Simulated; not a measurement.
# From PBE to G0W0: Si2MoAs4 (MoSi2N4-type monolayer)

Wanted: the gap of Si2MoAs4 (MoSi2N4-type monolayer) with a many-body correction, and the time that it takes.

Calculated with an electronic-structure code; PBE, then G0W0 on it, plane waves, PAW.

### Step 1. Set-up

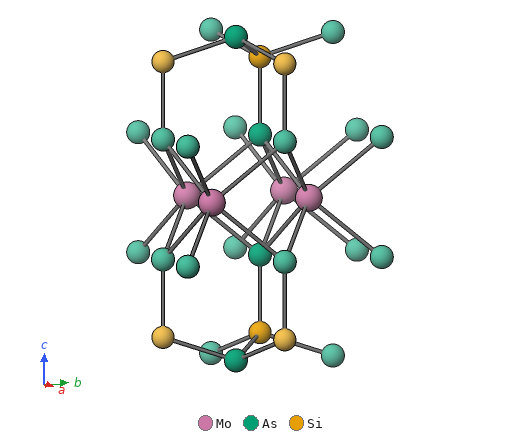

The cell as given, from the side, with the c axis up (molybdenum pink, arsenic teal, silicon orange). Some periodic images of atoms are drawn too.

The cell holds 7 atoms: 1 Mo, 4 As and 2 Si. Cell: a = 3.751 Å, b = 3.751 Å, c = 46.100 Å, α = 90.0°, β = 90.0°, γ = 120.0°. Vacuum lies along c.

The start is a generated structure, not a measured one. The Coulomb interaction is cut off across the vacuum.

### Step 2. Relaxing the structure

The structure is relaxed first.

This step: DFT, PBE, plane waves, PAW; PAW set soft_1.

The input, input.yaml:

```yaml
crystal:
  lattice:
    - [3.7514251, 0.0, 0.0]
    - [-1.87571255, 3.248829437, 0.0]
    - [0.0, 0.0, 46.1]
  atoms:
    - { symbol: Mo, position: [0.0, 0.0, 0.5] }
    - { symbol: As, position: [0.3333333333, 0.6666666667, 0.5379935878] }
    - { symbol: As, position: [0.3333333333, 0.6666666667, 0.4620064122] }
    - { symbol: Si, position: [0.3333333333, 0.6666666667, 0.5873384902] }
    - { symbol: Si, position: [0.3333333333, 0.6666666667, 0.4126615098] }
    - { symbol: As, position: [0.6666666667, 0.3333333333, 0.6024241877] }
    - { symbol: As, position: [0.6666666667, 0.3333333333, 0.3975758123] }
  periodic: [true, true, false]
kpoints:
  mp_grid: { grid: [6, 6, 1] }
hamiltonian:
  xc: pbe
  pseudopotentials: { kind: paw, paw: { folder: soft_1 } }
scf:
  occupations: { method: fermi_dirac, width: 0.02 }
relax:
  f_tol: 0.01
  max_steps: 100
  cell: {}
```

Started as:

```bash
> dft run input.yaml --threads 4 --pin off --max-ram 17510MiB --backend cpu --events-out ev --progress --plain --runs-dir out
```

Numbers of over 12 decimals in the logs are rounded to 6 here.

The log of the run:

```text
Engine: dft, aarch64-unknown-linux-gnu
Pseudopotentials: kind: paw
Pseudopotential: Mo, paw, valence charge 14, recommended cutoff 420 eV (normal), soft_1/Mo.paw
Pseudopotential: As, paw, valence charge 15, recommended cutoff 420 eV (normal), soft_1/As.paw
Pseudopotential: Si, paw, valence charge 4, recommended cutoff 420 eV (normal), soft_1/Si.paw
Functional definition: PBE
  parameter kappa = 0.804
  parameter beta = 0.066725
  exchange = pbe_x(kappa = kappa, mu = beta*pi^2/3)
  correlation = pbe_c(beta = beta)
Crystal: 7 atoms, lattice volume = 561.855 Å³
Basis set: ecut = 420 eV, 11063 PW (Γ), exchange–correlation on 54×54×640 points (8 copies of the dense FFT grid, shifted against one another)
Bands: 50, of which v1, the nominal top of the filled ones, is band 41 counted from 1 (40 counted from 0)
Symmetry: 12 space group operations
Space group: P-6m2 (ITA 187), of the structure as read, at distance tolerance 8.3e-5 Å
k-points: 7 of 36 (time reversal used)
Non-local potential: Mo, projectors of the file, l = 0: 3, l = 1: 2, l = 2: 2, l = 3: 1
Non-local potential: As, projectors of the file, l = 0: 2, l = 1: 2, l = 2: 3, l = 3: 1
Non-local potential: Si, projectors of the file, l = 0: 2, l = 1: 2, l = 2: 1
PAW form: soft (Blöchl's): semilocal exchange-correlation on the pseudo side does not see the compensation charge
PAW one-centre angular grid: Mo, 590 points (default); XC on 64 Gauss nodes
PAW one-centre angular grid: As, 590 points (default); XC on 64 Gauss nodes
PAW one-centre angular grid: Si, 110 points (default); XC on 64 Gauss nodes
Initial density: superposition of atomic densities (neutral atoms: chi_scale 0, normalization atom)
Initial wavefunctions: pseudopotential atomic-orbital guess
Functional: x = pbe(κ = 0.804, μ = 0.219515), c = pbe(β = 0.066725)
SCF iter   1: F=—  HF=-25652.456509 eV  |F-HF|=—  |Δ(HF+E_count)|=         —  Δρ=3.31e-2  dr2=1.13e1  ethr=3.10e-3  ⟨swp⟩=12.4  Hψ=1963  notcnv=0  defer=1
preconditioner: auto → LDOS  [insulator: Δε(μ)=0.119 eV  Ē_g=8.103 eV  σ=0.020 eV  W_gap=0.66  n_scr=70 (ndim 8)  ℏωp=9.1 eV  f_vac=0.707  D(μ)=1.91/eV (n_scr^D=10)  ε∞_Penn≈2.3  β→1.0]
SCF iter   2: F=—  HF=-25661.953715 eV  |F-HF|=—  |Δ(HF+E_count)|=    9.50e0  Δρ=8.96e-2  dr2=1.26e2  ethr=3.10e-3  ⟨swp⟩=5.0  Hψ=971  notcnv=0  defer=15  recentre
SCF iter   3: F=—  HF=-25651.099261 eV  |F-HF|=—  |Δ(HF+E_count)|=    1.09e1  Δρ=1.70e-2  dr2=2.75e0  ethr=3.10e-3  ⟨swp⟩=5.3  Hψ=978  notcnv=0  defer=15
SCF iter   4: F=—  HF=-25650.697661 eV  |F-HF|=—  |Δ(HF+E_count)|=   4.02e-1  Δρ=4.55e-3  dr2=1.92e-1  ethr=3.10e-3  ⟨swp⟩=3.0  Hψ=624  notcnv=0  defer=15
SCF iter   5: F=—  HF=-25650.660089 eV  |F-HF|=—  |Δ(HF+E_count)|=   3.76e-2  Δρ=2.02e-3  dr2=8.96e-2  ethr=2.35e-4  ⟨swp⟩=3.1  Hψ=639  notcnv=0  defer=15
SCF iter   6: F=—  HF=-25650.656663 eV  |F-HF|=—  |Δ(HF+E_count)|=   3.43e-3  Δρ=6.87e-4  dr2=3.80e-3  ethr=1.09e-4  ⟨swp⟩=2.1  Hψ=420  notcnv=0  defer=15
SCF iter   7: F=—  HF=-25650.655859 eV  |F-HF|=—  |Δ(HF+E_count)|=   8.04e-4  Δρ=1.52e-4  dr2=1.71e-4  ethr=4.64e-6  ⟨swp⟩=3.1  Hψ=617  notcnv=0  defer=15
SCF iter   8: F=—  HF=-25650.655960 eV  |F-HF|=—  |Δ(HF+E_count)|=   1.01e-4  Δρ=1.03e-4  dr2=1.26e-4  ethr=2.08e-7  ⟨swp⟩=3.4  Hψ=767  notcnv=0  defer=15
SCF iter   9: F=—  HF=-25650.655962 eV  |F-HF|=—  |Δ(HF+E_count)|=   1.76e-6  Δρ=4.38e-5  dr2=2.20e-5  ethr=1.54e-7  ⟨swp⟩=2.4  Hψ=422  notcnv=0  defer=15
SCF iter  10: F=—  HF=-25650.655999 eV  |F-HF|=—  |Δ(HF+E_count)|=   3.66e-5  Δρ=1.96e-5  dr2=6.58e-6  ethr=2.68e-8  ⟨swp⟩=2.6  Hψ=514  notcnv=0  defer=15
SCF iter  11: F=—  HF=-25650.655999 eV  |F-HF|=—  |Δ(HF+E_count)|=   9.88e-8  Δρ=4.81e-6  dr2=2.98e-7  ethr=8.02e-9  ⟨swp⟩=2.9  Hψ=460  notcnv=0  defer=15
SCF iter  12: F=-25650.655999 eV  HF=-25650.655999 eV  |F-HF|=2.43e-8  |Δ(HF+E_count)|=   2.33e-7  Δρ=1.08e-6  dr2=1.05e-8  ethr=1.22e-10  ⟨swp⟩=7.0  Hψ=1511  notcnv=0
SCF 1 converged in 12 iterations: F = -25650.655999 eV  dr2 = 1.05e-8
  greatest PAW one-centre occupation: 0.999 electrons in one spin orbital (limit 2), on the As atom at site 2 (counted from 0), in its partial waves of l = 2
relax step   1: F+E_penalty+E_count = -25650.65599885 eV  Δ(F+E_penalty+E_count) = +0.000e0 eV  max|allowed force component| = 3.753e0 eV/Å  Δτ_max = 0.0000 Å  P = -3.353 N/m  Ω = 561.855 Å³  fix = [c, alpha, beta]  reactions: c -0.000 N/m  (12 SCF iters, dr2 threshold 1.00e-7 eV, accepted)
[...]
relax step   2: F+E_penalty+E_count = -25652.41917204 eV  Δ(F+E_penalty+E_count) = -1.763e0 eV  max|allowed force component| = 1.476e0 eV/Å  Δτ_max = 0.1946 Å  P = -4.479 N/m  Ω = 554.361 Å³  energy of the carried Pulay correction = +2.362e-4 eV  fix = [c, alpha, beta]  reactions: c -0.000 N/m  (9 SCF iters, dr2 threshold 7.00e-7 eV, accepted)
[...]
relax step   3: F+E_penalty+E_count = -25652.79432754 eV  Δ(F+E_penalty+E_count) = -3.752e-1 eV  max|allowed force component| = 1.149e0 eV/Å  Δτ_max = 0.1942 Å  P = -1.401 N/m  Ω = 526.709 Å³  energy of the carried Pulay correction = +1.136e-3 eV  fix = [c, alpha, beta]  reactions: c -0.000 N/m  (9 SCF iters, dr2 threshold 7.00e-7 eV, accepted)
[...]
relax step   4: F+E_penalty+E_count = -25652.93849598 eV  Δ(F+E_penalty+E_count) = -1.442e-1 eV  max|allowed force component| = 1.299e-1 eV/Å  Δτ_max = 0.0646 Å  P = -0.805 N/m  Ω = 526.341 Å³  energy of the carried Pulay correction = +1.148e-3 eV  fix = [c, alpha, beta]  reactions: c -0.000 N/m  (8 SCF iters, dr2 threshold 7.00e-7 eV, accepted)
[...]
relax step   5: F+E_penalty+E_count = -25652.94195968 eV  Δ(F+E_penalty+E_count) = -3.464e-3 eV  max|allowed force component| = 1.162e-2 eV/Å  Δτ_max = 0.0105 Å  P = -0.196 N/m  Ω = 524.233 Å³  energy of the carried Pulay correction = +1.219e-3 eV  fix = [c, alpha, beta]  reactions: c -0.000 N/m  (6 SCF iters, dr2 threshold 7.00e-7 eV, accepted)
[...]
relax step   6: F+E_penalty+E_count = -25652.94211010 eV  Δ(F+E_penalty+E_count) = -1.504e-4 eV  max|allowed force component| = 4.779e-3 eV/Å  Δτ_max = 0.0021 Å  P = +0.006 N/m  Ω = 523.281 Å³  energy of the carried Pulay correction = +1.251e-3 eV  fix = [c, alpha, beta]  reactions: c +0.000 N/m  (6 SCF iters, dr2 threshold 2.55e-8 eV, accepted)
[...]
relax step   7: F+E_penalty+E_count = -25652.94095486 eV  Δ(F+E_penalty+E_count) = +1.155e-3 eV  max|allowed force component| = 4.768e-3 eV/Å  Δτ_max = 0.0000 Å  P = +0.002 N/m  Ω = 523.281 Å³  fix = [c, alpha, beta]  reactions: c +0.000 N/m  stress off target by 1.52e-3 N/m on what of the cell is left free  SCF on the basis re-selected at this cell (its energy is not comparable with the rows above)  (8 SCF iters)
basis re-selected at this cell: Δ(F+E_penalty+E_count) = +1.155e-3 eV, ΔP = -0.005 N/m vs the last step (what re-selecting the basis moved, of the pressure what is left beyond the Pulay correction that the steps carried, after the strain that the cell walked since its last selection, with what the two solves' SCF thresholds leave and, on support functions, any second-order correction that the steps lacked; it is no measure of the basis error at this ecutwfc). The dense FFT grid was sized anew with the basis: this SCF ran on 25×25×320 points, the steps before it on 27×27×320, so part of this shift can come from that change (see relax.cell in the input reference). [rest of the remark cut]
SCF converged after 8 iterations
Free energy (F): -25652.940955 eV
Harris-Foulkes:  -25652.940955 eV  (|F-HF|=1.78e-10)
Internal energy: -25652.940955 eV  (E = F + TS)
E sigma→0 (E₀):  -25652.940955 eV
Entropy (-TS):   -0.000000 eV (-0.000 meV/atom)
Fermi energy:    -4.539839 eV
--- Per-component energies (eV) ---
  E_band       = -2313.399132
  E_kinetic    = 892.225130
  E_local      = -418954.752910  (includes V_loc(G=0)·N_el)
  E_nonlocal   = -1377.457792
  E_hartree    = 209174.579081
  E_xc         = -569.823552
  E_vxc        = -608.987019  (∫ρ·V_xc dr)
  E_paw        = -12289.678046  (= ΣΔE_a)
  E_vpaw       = -613.584426  (= ΣTr[D̂ρ^β])
  E_aug_tail   = 0.000093  (compensation charges beyond the density's cutoff)
  E_ewald      = 197471.967042
  E_smearing   = -0.000000  (= −TS)
  E_closure    = 0.000000  (closes the sum)
  Σ components = -25652.940955   (vs F -25652.940955, Δ=0.00e0)
--- Forces (eV/Å), atoms counted from 1 ---
  atom   1  Mo    -0.00000000     0.00000000     0.00000000
  atom   2  As    -0.00000000     0.00000000     0.00052375
  atom   3  As     0.00000000     0.00000000    -0.00052375
  atom   4  Si     0.00000000     0.00000000     0.00040058
  atom   5  Si     0.00000000     0.00000000    -0.00040058
  atom   6  As     0.00000000     0.00000000    -0.00476760
  atom   7  As     0.00000000    -0.00000000     0.00476760
  max |Σ_I F_I| component: 5.56e-17 eV/Å
--- 2D stress c σ (N/m, compression-positive) ---
        0.001521      -0.000000      -0.000000
       -0.000000       0.001521      -0.000000
       -0.000000      -0.000000       0.000000
  P = ½ c Tr σ = 0.0015 N/m
--- Relaxed structure (6 steps of the walk, 6 accepted, 1 SCFs on fresh bases) ---
  F+E_penalty+E_count = -25652.94095486 eV   max|allowed force component| = 4.768e-3 eV/Å   (the final SCF, on the basis selected at the relaxed cell)
  cell:  # Å, volume = 523.2809 Å³
    - [3.620359, -7.275624160717912e-18, 0]
    - [-1.810180, 3.135323, 0]
    - [0, 0, 46.1]
  atoms:
    - { symbol: Mo, position: [-4.758098676895717e-17, -5.286776307823467e-17, 0.500000] }
    - { symbol: As, position: [0.333333, 0.666667, 0.532403] }
    - { symbol: As, position: [0.333333, 0.666667, 0.467597] }
    - { symbol: Si, position: [0.333333, 0.666667, 0.583479] }
    - { symbol: Si, position: [0.333333, 0.666667, 0.416521] }
    - { symbol: As, position: [0.666667, 0.333333, 0.607584] }
    - { symbol: As, position: [0.666667, 0.333333, 0.392416] }
```

Run time: 37 s. Hardware: 4 threads of Arm Neoverse V1, shared host; peak memory 1 GiB.

Step by step:

| step | energy less that of the first step (eV) | largest force component (eV/Å) | volume (Å³) |
| --- | --- | --- | --- |
| 1 | 0.0000 | 3.7531 | 561.85 |
| 2 | -1.7632 | 1.4760 | 554.36 |
| 3 | -2.1383 | 1.1486 | 526.71 |
| 4 | -2.2825 | 0.1299 | 526.34 |
| 5 | -2.2860 | 0.0116 | 524.23 |
| 6 | -2.2861 | 0.0048 | 523.28 |
| 7* | -2.2850 | 0.0048 | 523.28 |

Relaxation steps marked * repeat the geometry before them on a plane-wave basis chosen anew for their cell, so energy and pressure can jump there.

Forces are held to the 12 operations that the run works with; a distortion that breaks them can't arise in this run.

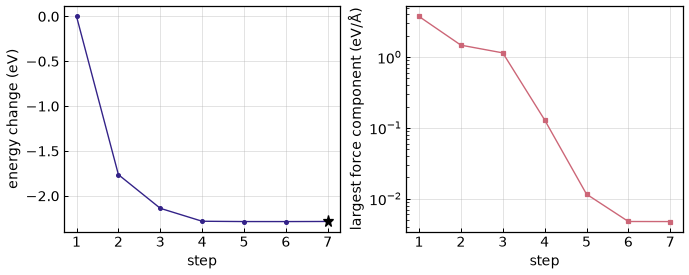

Energy and largest force along the relaxation. Stars mark steps on a basis chosen anew.

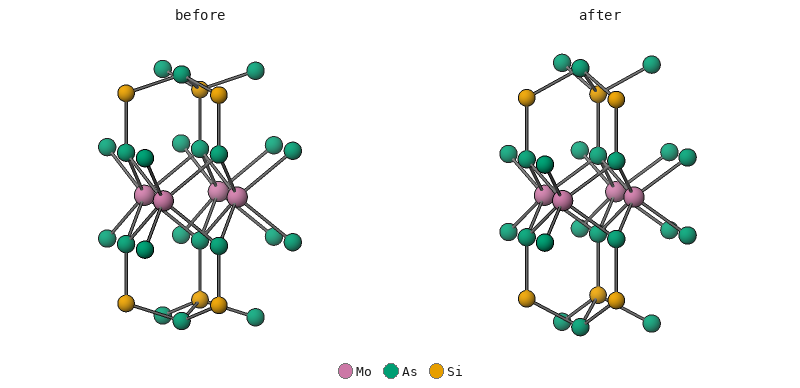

The structure before and after the relaxation, drawn at the same scale.

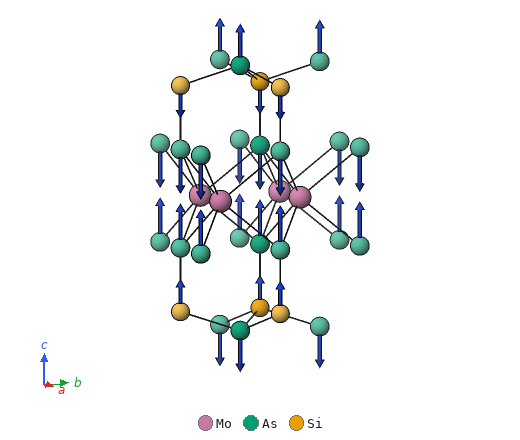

Displacements in the relaxation, exaggerated, measured against the changing cell; the longest in the cell stands for 0.26 Å. Some periodic images of atoms are drawn too.

| cell as run | before | after | change |
| --- | --- | --- | --- |
| a (Å) | 3.751 | 3.620 | -3.5 % |
| b (Å) | 3.751 | 3.620 | -3.5 % |

The atoms that moved most (Å, along periodic axes as changes of fractional coordinates times the final cell, across vacuum about the mean position):

| atom | dx | dy | dz | length |
| --- | --- | --- | --- | --- |
| As3 | 0.000 | 0.000 | 0.258 | 0.258 |
| As2 | 0.000 | 0.000 | -0.258 | 0.258 |
| As6 | 0.000 | 0.000 | 0.238 | 0.238 |
| As7 | 0.000 | 0.000 | -0.238 | 0.238 |
| Si5 | 0.000 | 0.000 | 0.178 | 0.178 |
| Si4 | 0.000 | 0.000 | -0.178 | 0.178 |

Final coordinates:

```cif
data_structure
_symmetry_space_group_name_H-M 'P 1'
_symmetry_Int_Tables_number 1
_cell_length_a 3.6204
_cell_length_b 3.6204
_cell_length_c 46.1000
_cell_angle_alpha 90.000
_cell_angle_beta 90.000
_cell_angle_gamma 120.000
_cell_volume 523.28
loop_
_atom_site_label
_atom_site_type_symbol
_atom_site_fract_x
_atom_site_fract_y
_atom_site_fract_z
_atom_site_occupancy
Mo1 Mo 0.00000 0.00000 0.50000 1
As2 As 0.33333 0.66667 0.53240 1
As3 As 0.33333 0.66667 0.46760 1
Si4 Si 0.33333 0.66667 0.58348 1
Si5 Si 0.33333 0.66667 0.41652 1
As6 As 0.66667 0.33333 0.60758 1
As7 As 0.66667 0.33333 0.39242 1
```

### Step 3. Bands along the symmetry lines

Levels along a band path and on the mesh show where this functional puts the band edges.

The cell differs from the one that the last finished run ended in (c 46.100 → 43.000 Å).

The input, input.yaml:

```yaml
crystal:
  lattice:
    - [3.620359107, 0.0, 0.0]
    - [-1.8101795535, 3.1353229575, 0.0]
    - [0.0, 0.0, 43.0]
  atoms:
    - { symbol: Mo, position: [0.0, 0.0, 0.5] }
    - { symbol: As, position: [0.3333333333, 0.6666666667, 0.5347391276] }
    - { symbol: As, position: [0.3333333333, 0.6666666667, 0.4652608724] }
    - { symbol: Si, position: [0.3333333333, 0.6666666667, 0.5894971082] }
    - { symbol: Si, position: [0.3333333333, 0.6666666667, 0.4105028918] }
    - { symbol: As, position: [0.6666666667, 0.3333333333, 0.615340177] }
    - { symbol: As, position: [0.6666666667, 0.3333333333, 0.384659823] }
  periodic: [true, true, false]
kpoints:
  mp_grid: { grid: [6, 6, 1] }
  band_path:
    path:
      - [0, 0, 0]
      - [0.5, 0, 0]
      - [0.3333333333333, 0.3333333333333, 0]
      - [0, 0, 0]
    npoints: 10
hamiltonian:
  xc: pbe
  pseudopotentials: { kind: paw, paw: { folder: soft_1 } }
scf:
  occupations: { method: fermi_dirac, width: 0.02 }
  n_extra_bands: 6
output:
  eigenvalues: true
  forces: true
  stress: true
  write_density: true
  write_potential: true
  elf: true
  volumetric_format: npy
```

The log of the run:

```text
[...]
Crystal: 7 atoms, lattice volume = 488.093 Å³
Basis set: ecut = 420 eV, 9407 PW (Γ), exchange–correlation on 50×50×576 points (8 copies of the dense FFT grid, shifted against one another)
Bands: 47, of which v1, the nominal top of the filled ones, is band 41 counted from 1 (40 counted from 0)
Symmetry: 12 space group operations
[...]
k-points: 7 of 36 (time reversal used)
[...]
SCF iter   1: F=—  HF=-25654.129263 eV  |F-HF|=—  |Δ(HF+E_count)|=         —  Δρ=2.94e-2  dr2=5.63e0  ethr=3.10e-3  ⟨swp⟩=12.6  Hψ=1817  notcnv=0
[...]
SCF iter  10: F=-25652.940953 eV  HF=-25652.940953 eV  |F-HF|=3.17e-8  |Δ(HF+E_count)|=   4.01e-7  Δρ=1.96e-6  dr2=3.32e-8  ethr=1.22e-10  ⟨swp⟩=24.3  Hψ=3716  notcnv=0
SCF 1 converged in 10 iterations: F = -25652.940953 eV  dr2 = 3.32e-8
[...]
NSCF: frozen V_eff on 31 k-points
WARN: The output density's exchange-correlation potential varies sharply where the density is thin. Do not read a vacuum level from v_tot or v_xc, or from such a field of the output density. On a cell that repeats whose density bears no net charge and no dipole along the vacuum's axis use v_es (v_loc + v_h of the components); under efield.dipole_correction with no amplitude use v_es + v_field, which holds any externa [...]
SCF converged after 10 iterations
Free energy (F): -25652.940953 eV
[...]
Internal energy: -25652.940953 eV  (E = F + TS)
E sigma→0 (E₀):  -25652.940953 eV
Entropy (-TS):   -0.000000 eV (-0.000 meV/atom)
Fermi energy:    -4.540039 eV
[...]
--- Forces (eV/Å), atoms counted from 1 ---
  atom   1  Mo     0.00000000    -0.00000000     0.00000000
  atom   2  As     0.00000000    -0.00000000     0.00046822
  atom   3  As    -0.00000000    -0.00000000    -0.00046822
  atom   4  Si    -0.00000000    -0.00000000     0.00042928
  atom   5  Si    -0.00000000    -0.00000000    -0.00042928
  atom   6  As     0.00000000     0.00000000    -0.00477641
  atom   7  As     0.00000000     0.00000000     0.00477641
  max |Σ_I F_I| component: 9.61e-17 eV/Å
--- 2D stress c σ (N/m, compression-positive) ---
        0.001421       0.000000       0.000000
        0.000000       0.001421       0.000000
        0.000000       0.000000       0.000000
  P = ½ c Tr σ = 0.0014 N/m
--- Band table (eV; the first three rows and the last of 7) ---
  k-point 0: bands = [... 37 lower, -5.5586, -5.5174, -5.5174, -5.0331, -2.4875, -2.4836, -2.1939, -2.1939, ... 2 higher]
  k-point 1: bands = [... 37 lower, -6.1569, -6.0413, -5.7801, -5.2157, -2.9715, -2.9077, -2.1744, -2.0195, ... 2 higher]
  k-point 2: bands = [... 37 lower, -6.7220, -6.0989, -6.0356, -5.6597, -3.4615, -3.2898, -3.2276, -3.0027, ... 2 higher]
  k-point 6: bands = [... 37 lower, -6.6913, -6.6870, -6.5752, -4.8367, -4.2434, -3.8263, -2.8987, -2.4818, ... 2 higher]
```

Elapsed: 17 s, on 4 threads; peak memory 1.1 GiB; 66 s of CPU time.

Reading the cycles: dr2 is the Hartree energy of the density residual (eV), the measure of convergence; HF is the Harris–Foulkes estimate of the energy, which meets the free energy F at convergence.

Numbers from this step:

- filled bands: 41
- gap: 0.5934 eV
- valence top at: K
- conduction bottom at: K
- least direct gap: 0.5934 eV
- cell height: 43 Å
- thickness between outer atoms: 9.919 Å
- ionisation potential (top face): 4.837 eV
- electron affinity (top face): 4.243 eV

Over mesh and path the gap is 0.593 eV, direct, at k = (0.333, 0.333, 0.000). The program's warnings for this run: xc potential rough in thin density.

The electronic bands at the labelled points (eV, zero at the top of the highest nominally filled band):

| point | band 38 | band 39 | band 40 | band 41 | band 42 | band 43 | band 44 | band 45 |
| --- | --- | --- | --- | --- | --- | --- | --- | --- |
| Γ | -0.72 | -0.68 | -0.68 | -0.20 | 2.35 | 2.35 | 2.64 | 2.64 |
| M | -2.15 | -1.25 | -0.84 | -0.65 | 1.31 | 1.36 | 1.41 | 1.53 |
| K | -1.85 | -1.85 | -1.74 | 0.00 | 0.59 | 1.01 | 1.94 | 2.35 |
| Γ | -0.72 | -0.68 | -0.68 | -0.20 | 2.35 | 2.35 | 2.64 | 2.64 |

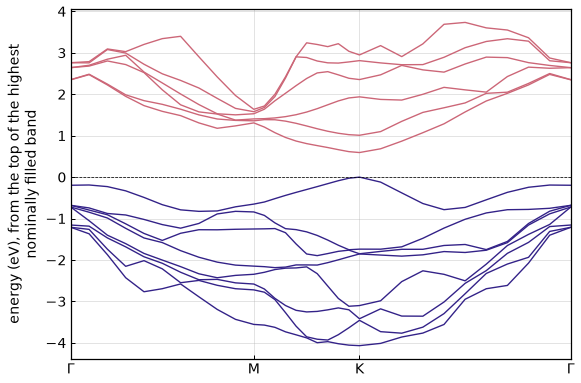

Electronic bands along the path; lines of filled and empty bands in two colours.

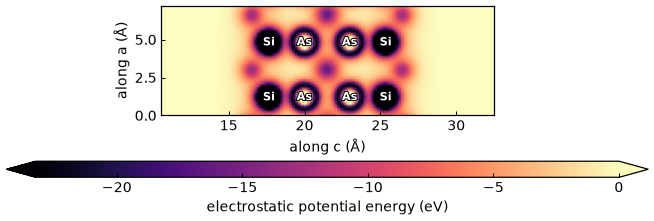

Electrostatic potential energy in the ca plane at fractional y = 0.667, with atoms of As and Si within 0.2 Å of it. With pseudopotentials it is smooth inside the atoms' cores, unlike the true potential. The far vacuum is left out of the map.

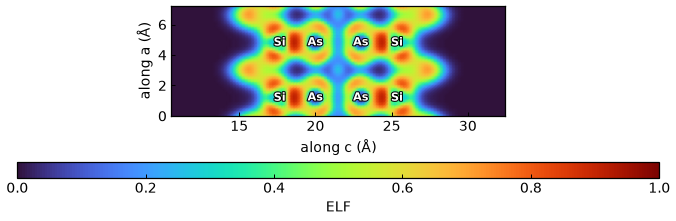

ELF in the ca plane at fractional y = 0.667, with atoms of As and Si within 0.2 Å of it. It is the smooth field of the valence electrons, not physical close to the nuclei. The far vacuum is left out of the map.

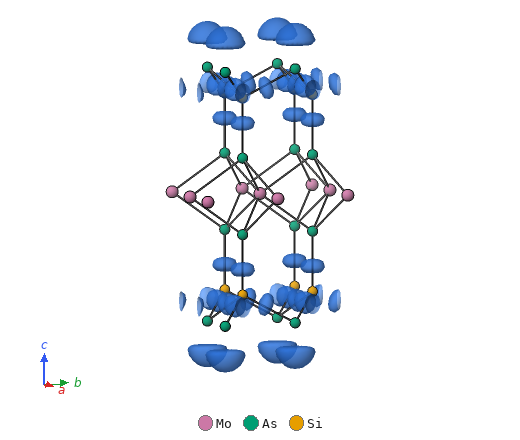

Surface of ELF = 0.83. 2×2×1 cells are drawn. Bonds to atoms that aren't drawn are left out.

(Continued in part 2 of 2.)

[Paths, hosts, dates, memory and timing lines, banners, echoed tables and standing remarks are left out of the program output.]

[Logs are printed without paths, hosts, clocks, repeated set-up lines and the standing remarks that a program may print on its own settings, such as how far it seeks lower states.]

[Runs of the session that timed out or met a known fault of the program may be left out.]

[Cells called generated may have been cut or substituted from an entry of the Crystallography Open Database or the Materials Project.]

[Hosts, paths, dates, database ids (printed as entryN), source tags and the programs' standing remarks are cut or masked in the printed files.]
